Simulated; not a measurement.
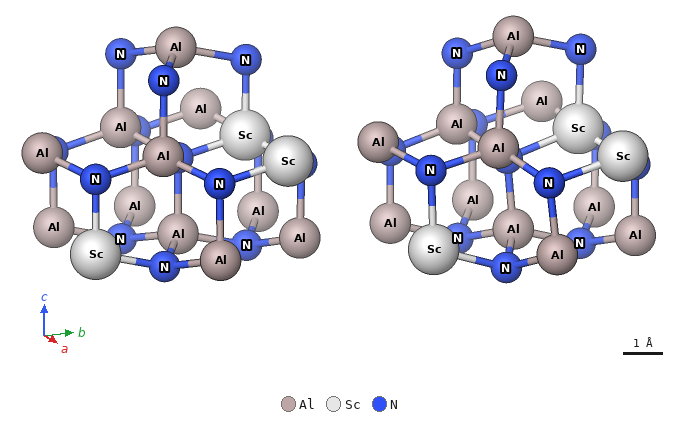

Two geometries of solid Al39Sc9N48 (a generated structure), drawn at one scale. One is the start of a relaxation, the other its converged end. Style: ball-and-stick. Shown: the atoms within 4.2 Å of the atom that moves most (axes of the cell of the calculation (origin shifted)), slightly off an axis.

Method: DFT, PBEsol, PAW, plane waves. (plane-wave cutoff 420 eV; k-point mesh 1 × 1 × 1; mesh shifted by (0.25, 0.25, 0.25); no spin polarisation; cell relaxed at fixed alpha, beta, gamma; force threshold 0.03 eV/Å; at most 80 steps)

**Which geometry has the lower energy?**

The right one is the relaxed one. The largest moves relative to the cell, 0.23 Å, are those of N atoms. By element the largest moves are N 0.23 Å, Al 0.16 Å, Sc 0.15 Å. Cell: a 9.671 → 9.596 Å (−0.8 %), b 11.167 → 11.052 Å (−1.0 %), c 9.766 → 10.021 Å (+2.6 %). Volume +0.8 %. Near-neighbour distances that change, for instance: N–Sc 1.879 → 2.046 Å, N–Sc 1.911 → 2.067 Å, N–Sc 1.945 → 2.075 Å, Al–N 1.837 → 1.962 Å. Among the angles between lasting bonds that change: Al–N–Al 104.2° → 114.0°, Al–N–Sc 117.2° → 109.3°, N–Al–N 103.7° → 111.4°. The space group stays P1 (No. 1). After 5 accepted moves (7 points after the start) the energy has fallen by 91.5 meV per atom. Largest force component: 4.4 eV/Å at the start, 0.0047 eV/Å at the end. The pressure goes from 3.10 to 0.02 GPa. At 2 points the geometry stayed and the basis and grid were re-selected for the new cell (energy shift of 0.4 meV per atom at most each time). Cost: 22 s on 1 × NVIDIA H100 80GB HBM3 with 2 threads of AMD EPYC 7R13 Processor, peak memory 1.5 GiB.
